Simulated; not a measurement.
**LaZn5 (P6/mmm): melt, quench and glass**

Aim: pack the atoms of LaZn5 (P6/mmm) at random at 1.15 times the crystal's volume, melt them at 2040 K, quench, and relax to a glass.

All numbers below are computed with an electronic-structure code (DFT PBE, scalar-relativistic, plane waves, PAW).

## 1. The structure to begin with

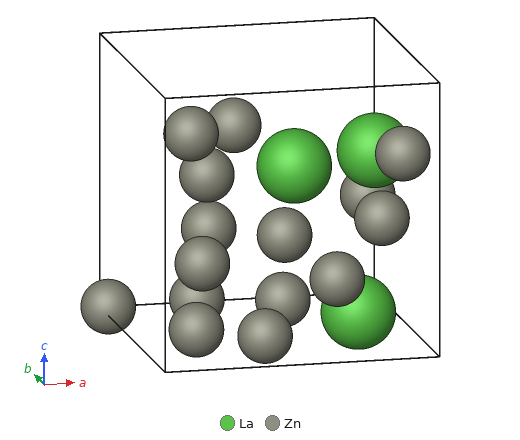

The starting structure, seen slightly off an axis (lanthanum green, zinc grey). Each atom of the cell is drawn once.

The coordinates of this cell stand in the input of its own run.

The host was relaxed before at PBE: a = 5.463 Å, b = 5.463 Å, c = 4.279 Å, α = 90.00°, β = 90.00°, γ = 120.00° (conventional cell), 18.435 Å³/atom.

## 2. Relaxing the overlaps of the random packing

Input file input.yaml:

```yaml
crystal:
  lattice:
    - [7.2533891756, 0.0, 0.0]
    - [0.0, 7.2533891756, 0.0]
    - [0.0, 0.0, 7.2533891756]
  atoms:
    - { symbol: La, position: [0.7876916784, 0.4148343999, 0.0510240029] }
    - { symbol: La, position: [0.8898822373, 0.5974532042, 0.591810007] }
    - { symbol: La, position: [0.4984999448, 0.1817328241, 0.6561833401] }
    - { symbol: Zn, position: [0.3272534826, 0.7707511736, 0.2976251834] }
    - { symbol: Zn, position: [0.6088105102, 0.9859034745, 0.2835056083] }
    - { symbol: Zn, position: [0.9389231502, 0.9068397726, 0.3539981189] }
    - { symbol: Zn, position: [0.4063687722, 0.7212085433, 0.6811036493] }
    - { symbol: Zn, position: [0.0014988657, 0.9398121058, 0.9903219458] }
    - { symbol: Zn, position: [0.1790724607, 0.2461658886, 0.3022941067] }
    - { symbol: Zn, position: [0.5899012632, 0.7386946697, 0.0303746801] }
    - { symbol: Zn, position: [0.4128697267, 0.2682405556, 0.0195458073] }
    - { symbol: Zn, position: [0.2324399566, 0.5610940686, 0.9830809977] }
    - { symbol: Zn, position: [0.1227354639, 0.1831294973, 0.7948062705] }
    - { symbol: Zn, position: [0.2430333714, 0.4465163523, 0.5750267073] }
    - { symbol: Zn, position: [0.5283454273, 0.454849001, 0.337133349] }
    - { symbol: Zn, position: [0.8553165016, 0.0180480479, 0.7198327409] }
    - { symbol: Zn, position: [0.8291445332, 0.2278309926, 0.435479317] }
    - { symbol: Zn, position: [0.3219278909, 0.9279322082, 0.0027841983] }
basis:
  ecutwfc: 420
kpoints:
  mp_grid: { grid: [1, 1, 1] }
hamiltonian:
  xc: pbe
scf:
  occupations: { method: gaussian, width: 0.1 }
  convergence: { dr2_threshold: 0.0001 }
output:
  forces: true
  stress: false
  eigenvalues: true
relax:
  adjacent_minimum: "off"
  f_tol: 0.3
  max_steps: 10
```

Run with:

```
dft run input.yaml --threads 8 --pin off --max-ram 14336MiB --backend cpu --events-out ev --progress --plain --runs-dir out
```

The program printed:

```text
Warning: scf.convergence.dr2_threshold = 1e-4 eV is looser than this run's default, which is 1e-7 eV or tighter. The error in the forces grows as the threshold's square root, so leave the key out unless less accurate forces are enough
Warning: RAYON_NUM_THREADS=8 ignored (pool sized by the plan → 8); use --threads N
Engine: dft, aarch64-unknown-linux-gnu
Pseudopotentials: kind: paw
Pseudopotential: La, paw, valence charge 11, recommended cutoff 420 eV (normal), La.paw
Pseudopotential: Zn, paw, valence charge 12, recommended cutoff 420 eV (normal), Zn.paw
Functional definition: PBE
  parameter kappa = 0.804
  parameter beta = 0.06672455060314922
  exchange = pbe_x(kappa = kappa, mu = beta*pi^2/3)
  correlation = pbe_c(beta = beta)
Crystal: 18 atoms, lattice volume = 381.613 Å³
Basis set: ecut = 420 eV, 7441 PW (Γ), exchange–correlation on 100×100×100 points (8 copies of the dense FFT grid, shifted against one another)
Bands: 128, of which v1, the nominal top of the filled ones, is band 107 counted from 1 (106 counted from 0)
Symmetry: 1 space group operations
Space group: P1 (ITA 1), of the structure as read, at distance tolerance 7.3e-5 Å
k-points: 1
Non-local potential: La, projectors of the file, l = 0: 3, l = 1: 2, l = 2: 2, l = 3: 3
Non-local potential: Zn, projectors of the file, l = 0: 2, l = 1: 2, l = 2: 3, l = 3: 1
PAW form: soft (Blöchl's): semilocal exchange-correlation on the pseudo side does not see the compensation charge
PAW one-centre angular grid: La, 590 points (default); XC on 64 Gauss nodes
PAW one-centre angular grid: Zn, 590 points (default); XC on 64 Gauss nodes
Initial density: superposition of atomic densities (neutral atoms: chi_scale 0, normalization atom), corrected by the library's trained network
Initial wavefunctions: pseudopotential atomic-orbital guess
Functional: x = pbe(κ = 0.804, μ = 0.2195149727645171), c = pbe(β = 0.06672455060314922)
SCF iter   1: F=—  HF=-68533.921502 eV  |F-HF|=—  |Δ(HF+E_count)|=         —  Δρ=1.12e-2  dr2=1.92e0  ethr=1.77e-3  ⟨swp⟩=6.0  Hψ=541  notcnv=0
preconditioner: auto → Kerker (q_TF=auto, 2.476 Å⁻¹)  [metal: Δε(μ)=0.127 eV  Ē_g=8.664 eV  σ=0.100 eV  W_gap=0.48  n_scr=92 (ndim 8)  ℏωp=27.3 eV  f_vac=0.000  D(μ)=17.19/eV (n_scr^D=146)]
SCF iter   2: F=—  HF=-68533.723290 eV  |F-HF|=—  |Δ(HF+E_count)|=   1.98e-1  Δρ=7.32e-3  dr2=7.43e-1  ethr=8.99e-4  ⟨swp⟩=2.0  Hψ=155  notcnv=0  defer=13
SCF iter   3: F=—  HF=-68533.626187 eV  |F-HF|=—  |Δ(HF+E_count)|=   9.71e-2  Δρ=4.68e-3  dr2=7.89e-2  ethr=3.49e-4  ⟨swp⟩=2.0  Hψ=217  notcnv=0  defer=13
SCF iter   4: F=—  HF=-68533.597621 eV  |F-HF|=—  |Δ(HF+E_count)|=   2.86e-2  Δρ=1.70e-3  dr2=1.68e-2  ethr=3.71e-5  ⟨swp⟩=2.0  Hψ=223  notcnv=0  defer=13
SCF iter   5: F=—  HF=-68533.594926 eV  |F-HF|=—  |Δ(HF+E_count)|=   2.70e-3  Δρ=5.90e-4  dr2=2.98e-3  ethr=7.89e-6  ⟨swp⟩=2.0  Hψ=236  notcnv=0  defer=13
SCF iter   6: F=—  HF=-68533.594969 eV  |F-HF|=—  |Δ(HF+E_count)|=   4.33e-5  Δρ=4.18e-4  dr2=7.64e-4  ethr=1.40e-6  ⟨swp⟩=2.0  Hψ=220  notcnv=0  defer=13
SCF iter   7: F=—  HF=-68533.594813 eV  |F-HF|=—  |Δ(HF+E_count)|=   1.56e-4  Δρ=1.95e-4  dr2=1.58e-4  ethr=3.59e-7  ⟨swp⟩=2.0  Hψ=210  notcnv=0  defer=13
SCF iter   8: F=-68533.594778 eV  HF=-68533.594786 eV  |F-HF|=8.14e-6  |Δ(HF+E_count)|=   2.73e-5  Δρ=6.52e-5  dr2=3.02e-5  ethr=4.69e-8  ⟨swp⟩=10.0  Hψ=663  notcnv=0
SCF 1 converged in 8 iterations: F = -68533.594778 eV  dr2 = 3.02e-5
relax step   1: F+E_penalty+E_count = -68533.59477772 eV  Δ(F+E_penalty+E_count) = +0.000e0 eV  max|allowed force component| = 2.596e0 eV/Å  Δτ_max = 0.0000 Å  (8 SCF iters, accepted)
[... 11 lines left out ...]
relax step   2: F+E_penalty+E_count = -68535.05895362 eV  Δ(F+E_penalty+E_count) = -1.464e0 eV  max|allowed force component| = 1.113e0 eV/Å  Δτ_max = 0.1949 Å  (6 SCF iters, accepted)
[... 18 lines left out ...]
relax step   4: F+E_penalty+E_count = -68537.26858048 eV  Δ(F+E_penalty+E_count) = -9.127e-1 eV  max|allowed force component| = 8.044e-1 eV/Å  Δτ_max = 0.1953 Å  (6 SCF iters, accepted)
[... 1 line left out ...]
relax step   6: F+E_penalty+E_count = -68538.80203387 eV  Δ(F+E_penalty+E_count) = -7.272e-1 eV  max|allowed force component| = 7.879e-1 eV/Å  Δτ_max = 0.1904 Å  (6 SCF iters, accepted)
[... 1 line left out ...]
relax step   8: F+E_penalty+E_count = -68540.00161402 eV  Δ(F+E_penalty+E_count) = -5.648e-1 eV  max|allowed force component| = 5.613e-1 eV/Å  Δτ_max = 0.1951 Å  (6 SCF iters, accepted)
[... 17 lines left out ...]
relax step  10: F+E_penalty+E_count = -68540.77178218 eV  Δ(F+E_penalty+E_count) = -3.295e-1 eV  max|allowed force component| = 3.482e-1 eV/Å  Δτ_max = 0.1955 Å  (6 SCF iters, accepted)
Step failed. What follows is not a result of the run: it is the report of the last solve that finished, which converged after 6 SCF iterations.
Free energy (F): -68540.771782 eV
Harris-Foulkes:  -68540.771788 eV  (|F-HF|=5.34e-6)
Internal energy: -68540.684027 eV  (E = F + TS)
E sigma→0 (E₀):  -68540.727905 eV
Entropy (-TS):   -0.087755 eV (-4.875 meV/atom)
Fermi energy:    8.876694 eV
--- Per-component energies (eV) ---
  E_band       = 278.314990
  E_kinetic    = 2526.386377
  E_local      = -29229.552241  (includes V_loc(G=0)·N_el)
  E_nonlocal   = 9433.998128
  E_hartree    = 12410.117893
  E_xc         = -2478.347440
  E_vxc        = -1223.434262  (∫ρ·V_xc dr)
  E_paw        = -43610.108909  (= ΣΔE_a)
  E_vpaw       = -6049.327550  (= ΣTr[D̂ρ^β])
  E_aug_tail   = -0.005433  (compensation charges beyond the density's cutoff)
  E_ewald      = -17593.172403
  E_smearing   = -0.087755  (= −TS)
  E_closure    = 0.000000  (closes the sum)
  Σ components = -68540.771782   (vs F -68540.771782, Δ=0.00e0)
--- Forces (eV/Å), atoms counted from 1 ---
  atom   1  La     0.08370024     0.02648239    -0.04481374
  atom   2  La     0.11697326    -0.07943505     0.10184194
  atom   3  La    -0.05644448     0.00832312    -0.04773438
  atom   4  Zn    -0.12765907    -0.02001674    -0.11410458
  atom   5  Zn    -0.01471933    -0.12403302     0.10654897
  atom   6  Zn    -0.09135291    -0.02290570     0.19589728
  atom   7  Zn     0.06723908    -0.14063173    -0.11376847
  atom   8  Zn    -0.24133906     0.34812630    -0.09937953
  atom   9  Zn    -0.03876974    -0.12036391    -0.12092411
  atom  10  Zn     0.05149040     0.21911334    -0.13027907
  atom  11  Zn     0.19057636     0.04498974     0.13085949
  atom  12  Zn     0.09676720    -0.05535218    -0.02426698
  atom  13  Zn     0.09367694     0.00596524     0.14624497
  atom  14  Zn    -0.14839743    -0.15208653    -0.18966975
  atom  15  Zn     0.03336048     0.08385428     0.18079057
  atom  16  Zn     0.11728560     0.07683426     0.11372006
  atom  17  Zn     0.00414228     0.04213287    -0.04440718
  atom  18  Zn    -0.13668266    -0.14204190    -0.04651437
  max |Σ_I F_I| component: 1.05e-3 eV/Å
--- Band table (eV) ---
[... 1 line left out ...]
End of that report.
Error: geometry relaxation did not converge after 10 steps: max|allowed force component| = 3.48e-1 eV/Å (threshold 3.0e-1). Raise `relax.max_steps` over both its present limit and 10, loosen `relax.f_tol`, or start from a geometry closer to equilibrium. Where this run's directory can be resumed (`checkpoint.write`), a resume goes on for up to `relax.max_steps` more
```

It took 10 s on 8 threads of Arm Neoverse V1, shared host; peak memory 0.53 GiB.

Relaxation path:

```csv
step,energy from step 1 (eV/cell),largest force component (eV/Å)
1,0.0000,2.5955
2,-1.4642,1.1132
3,-2.7611,0.6582
4,-3.6738,0.8044
5,-4.4801,0.8304
6,-5.2073,0.7879
7,-5.8420,0.7063
8,-6.4068,0.5613
9,-6.8475,0.3832
10,-7.1770,0.3482
```

Step 1 is the start. It did not converge within 10 steps.

Largest move: Zn16, 1.22 Å.

## 3. The hot run at 2040 K

Input file input.yaml:

```yaml
crystal:
  lattice:
    - [7.2533891756, 0.0, 0.0]
    - [0.0, 7.2533891756, 0.0]
    - [0.0, 0.0, 7.2533891756]
  atoms:
    - { symbol: La, position: [0.8762899448, 0.5140235702, 0.1362102565] }
    - { symbol: La, position: [0.8420473315, 0.541275796, 0.6507917727] }
    - { symbol: La, position: [0.5444610656, 0.1150063756, 0.6744336863] }
    - { symbol: Zn, position: [0.2858833229, 0.8207088929, 0.3255049388] }
    - { symbol: Zn, position: [0.6214481108, 0.8962589546, 0.2635310134] }
    - { symbol: Zn, position: [0.9535255634, 0.8488897881, 0.3672873378] }
    - { symbol: Zn, position: [0.3049846005, 0.7657674041, 0.6597761245] }
    - { symbol: Zn, position: [-0.1337003953, 0.9737348747, 1.0029723794] }
    - { symbol: Zn, position: [0.2083532213, 0.1720144845, 0.2912992739] }
    - { symbol: Zn, position: [0.5641191863, 0.7491419347, -0.0584683918] }
    - { symbol: Zn, position: [0.4463459662, 0.2987716428, 0.0586731237] }
    - { symbol: Zn, position: [0.2469750287, 0.5840319466, 0.9472207865] }
    - { symbol: Zn, position: [0.1301717, 0.2604780957, 0.8678879414] }
    - { symbol: Zn, position: [0.24962124, 0.4187239822, 0.526636019] }
    - { symbol: Zn, position: [0.4998739089, 0.5355412354, 0.3258723533] }
    - { symbol: Zn, position: [1.0128086088, -0.0328180378, 0.6894578354] }
    - { symbol: Zn, position: [0.8665728321, 0.1839839236, 0.3936722449] }
    - { symbol: Zn, position: [0.2539341204, 0.9455021417, -0.0168285469] }
basis:
  ecutwfc: 420
kpoints:
  mp_grid: { grid: [1, 1, 1] }
hamiltonian:
  xc: pbe
scf:
  occupations: { method: gaussian, width: 0.1 }
  convergence: { dr2_threshold: 1.0e-06 }
output:
  forces: true
  stress: true
  eigenvalues: true
md:
  timestep: 3.0
  n_steps: 240
  ensemble: nvt_langevin
  friction: 0.04
  temperature: 2040
  initial_velocities: maxwell_boltzmann
  seed: 97852
```

Run with:

```
dft run input.yaml --threads 8 --pin off --max-ram 14336MiB --backend cpu --events-out ev --progress --plain --runs-dir out
```

The program printed, shortened:

```text
Warning: md: disabling space-group detection — thermal motion breaks the input geometry's symmetry, so no spatial operation reduces the k-mesh or symmetrises the density; time reversal is kept, so that k and −k are solved as one point where they differ and the mesh holds both, and exact [...]
Warning: scf.convergence.dr2_threshold = 1e-6 eV is looser than this run's default, which is 1e-7 eV or tighter. The error in the forces grows as the threshold's square root, so leave the key out unless less accurate forces are enough
Warning: output.stress: scf.convergence.dr2_threshold = 1e-6 eV is looser than the 1.8e-9 eV advised for a printed stress (1e-10 eV for each atom of the cell: 18). What an SCF threshold leaves in a stress goes as its square root, and in the free energy as the threshold itself, and one [...]
Warning: RAYON_NUM_THREADS=8 ignored (pool sized by the plan → 8); use --threads N
[...]
md step     0: t =     0.00 fs  T =  1926.7 K  F+E_penalty+E_count = -68540.77178693 eV  E_kin = 4.482737 eV  P_inst = -0.8454 GPa  (9 SCF iters)
[...]
md step    10: t =    30.00 fs  T =  1961.8 K  F+E_penalty+E_count = -68540.07871975 eV  E_kin = 4.564590 eV  P_inst = -0.1025 GPa  (6 SCF iters)
[...]
md step    20: t =    60.00 fs  T =  2296.5 K  F+E_penalty+E_count = -68539.23504608 eV  E_kin = 5.343314 eV  P_inst = 1.1581 GPa  (7 SCF iters)
[...]
md step    30: t =    90.00 fs  T =  2190.4 K  F+E_penalty+E_count = -68538.79483983 eV  E_kin = 5.096385 eV  P_inst = 1.3707 GPa  (6 SCF iters)
[...]
md step    38: t =   114.00 fs  T =  1950.0 K  F+E_penalty+E_count = -68538.88362918 eV  E_kin = 4.537028 eV  P_inst = 0.6463 GPa  (7 SCF iters)
md step    39: t =   117.00 fs  T =  2388.0 K  F+E_penalty+E_count = -68538.89729336 eV  E_kin = 5.556175 eV  P_inst = 0.8773 GPa  (5 SCF iters)
```

## 4. The output, continued: melt, thermostat set to 2040 K

The log, continued, shortened:

```text
md step    40: t =   120.00 fs  T =  2194.0 K  F+E_penalty+E_count = -68538.88600401 eV  E_kin = 5.104692 eV  P_inst = 0.7204 GPa  (7 SCF iters)
[...]
md step    69: t =   207.00 fs  T =  2037.8 K  F+E_penalty+E_count = -68537.17525584 eV  E_kin = 4.741335 eV  P_inst = 3.6251 GPa  (5 SCF iters)
[...]
md step    98: t =   294.00 fs  T =  1836.2 K  F+E_penalty+E_count = -68535.97938363 eV  E_kin = 4.272256 eV  P_inst = 4.6336 GPa  (6 SCF iters)
[...]
md step   156: t =   468.00 fs  T =  2178.3 K  F+E_penalty+E_count = -68537.88532588 eV  E_kin = 5.068198 eV  P_inst = 3.1744 GPa  (6 SCF iters)
md step   157: t =   471.00 fs  T =  2328.9 K  F+E_penalty+E_count = -68537.98243858 eV  E_kin = 5.418497 eV  P_inst = 3.1431 GPa  (6 SCF iters)
md step   158: t =   474.00 fs  T =  1978.9 K  F+E_penalty+E_count = -68538.04734227 eV  E_kin = 4.604235 eV  P_inst = 2.8156 GPa  (5 SCF iters)
```

## 5. More of the same log: melt, thermostat set to 2040 K

The log, continued, shortened:

```text
md step   159: t =   477.00 fs  T =  2230.5 K  F+E_penalty+E_count = -68538.06641263 eV  E_kin = 5.189720 eV  P_inst = 2.9218 GPa  (6 SCF iters)
[...]
md step   179: t =   537.00 fs  T =  2527.0 K  F+E_penalty+E_count = -68538.17292197 eV  E_kin = 5.879578 eV  P_inst = 2.5646 GPa  (6 SCF iters)
[...]
md step   199: t =   597.00 fs  T =  2218.3 K  F+E_penalty+E_count = -68537.46014228 eV  E_kin = 5.161312 eV  P_inst = 3.1458 GPa  (5 SCF iters)
[...]
  atom   7  Zn     2.88467684    -0.07032517    -2.27626853
  atom   8  Zn    -0.74715044    -0.01774654    -0.42679355
[...]
--- Stress (GPa, compression-positive) ---
        2.594411       0.587800       0.577080
        0.587801       5.541592      -0.609882
        0.577079      -0.609881       0.039383
  P = ⅓ Tr σ = 2.7251 GPa (27.251 kbar)
--- Band table (eV) ---
[...]
--- MD trajectory: 240 steps, t = 0.0 → 720.0 fs ---
  final state: T = 2022.0 K   F+E_penalty+E_count = -68536.94614949 eV   E_kin = 4.704530 eV
```

It took 4.1 min on 8 threads of Arm Neoverse V1, shared host; peak memory 0.59 GiB.

## 6. Frames and traces

One step in 13; energies are changes from step 0; msd is the mean square displacement from the start, the centre of mass held:

| time (fs) | T (K) | potential energy change (meV/atom) | pressure (GPa) | msd Zn (Å²) | msd La (Å²) |
| --- | --- | --- | --- | --- | --- |
| 0.0 | 1927 | 0.0 | -0.8 | 0.000 | 0.000 |
| 39.0 | 1903 | 54.8 | 0.2 | 0.045 | 0.006 |
| 78.0 | 1664 | 98.4 | 0.9 | 0.136 | 0.020 |
| 117.0 | 2388 | 104.1 | 0.9 | 0.206 | 0.035 |
| 156.0 | 2307 | 179.5 | 2.4 | 0.339 | 0.115 |
| 195.0 | 1353 | 199.9 | 3.0 | 0.361 | 0.137 |
| 234.0 | 1772 | 161.3 | 2.4 | 0.318 | 0.101 |
| 273.0 | 2364 | 206.5 | 3.6 | 0.305 | 0.124 |
| 312.0 | 2072 | 219.3 | 3.8 | 0.352 | 0.148 |
| 351.0 | 2303 | 148.8 | 2.4 | 0.356 | 0.173 |
| 390.0 | 2496 | 197.5 | 2.9 | 0.366 | 0.190 |
| 429.0 | 2216 | 141.8 | 2.1 | 0.391 | 0.216 |
| 468.0 | 2178 | 160.4 | 3.2 | 0.487 | 0.222 |
| 507.0 | 2584 | 134.3 | 2.3 | 0.540 | 0.360 |
| 546.0 | 1987 | 166.5 | 2.6 | 0.559 | 0.408 |
| 585.0 | 2659 | 174.4 | 3.2 | 0.684 | 0.468 |
| 624.0 | 2350 | 212.6 | 3.4 | 0.768 | 0.590 |
| 663.0 | 2761 | 213.0 | 3.3 | 0.809 | 0.490 |
| 702.0 | 3395 | 220.3 | 4.6 | 0.935 | 0.477 |
| 720.0 | 2022 | 212.5 | 4.0 | 1.000 | 0.486 |

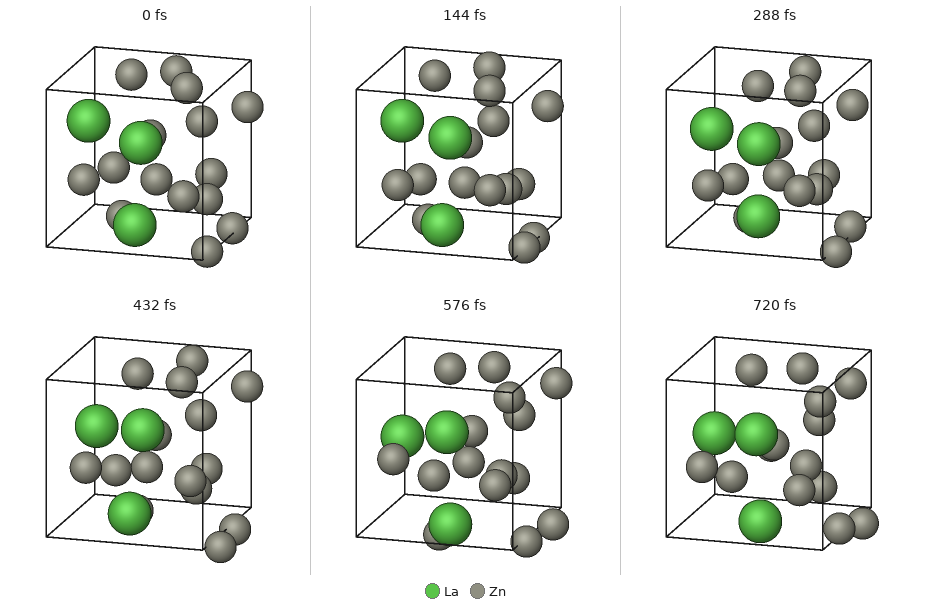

The system at six times, viewed slightly off an axis. Each atom of the cell is drawn once. Atoms are followed across the cell's faces.

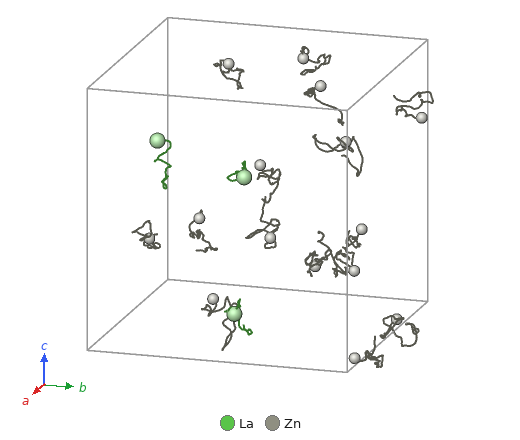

The track of every atom over the whole run, drawn from its starting place (pale balls).

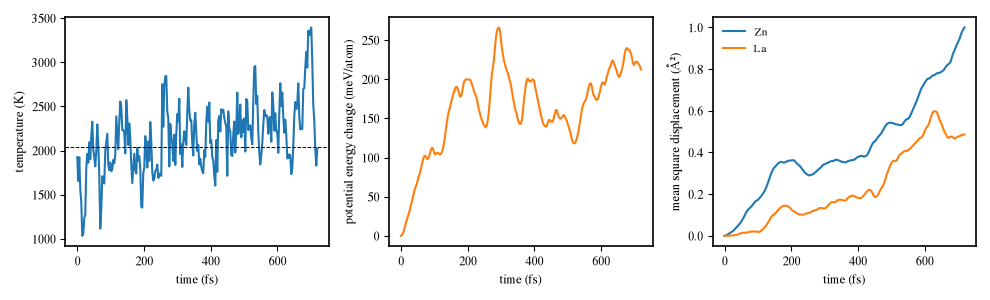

Time series of the run, each on its own scale. The dashed line is the set temperature.

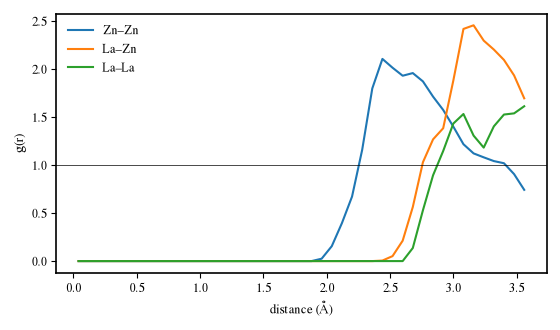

Pair distribution functions over the second half of the run, in bins of 0.08 Å, lightly smoothed, out to 3.6 Å.

First peaks of g(r) (not always the tallest), and, where a minimum follows, the mean number of second-named atoms round a first-named one up to the next minimum:

```
 pair  peak (Å)  height  minimum (Å)  neighbours
Zn–Zn      2.44     2.1            -           -
La–Zn      3.16     2.5            -           -
La–La      3.08     1.5            -           -
```

(Continued in part 2 of 4.)
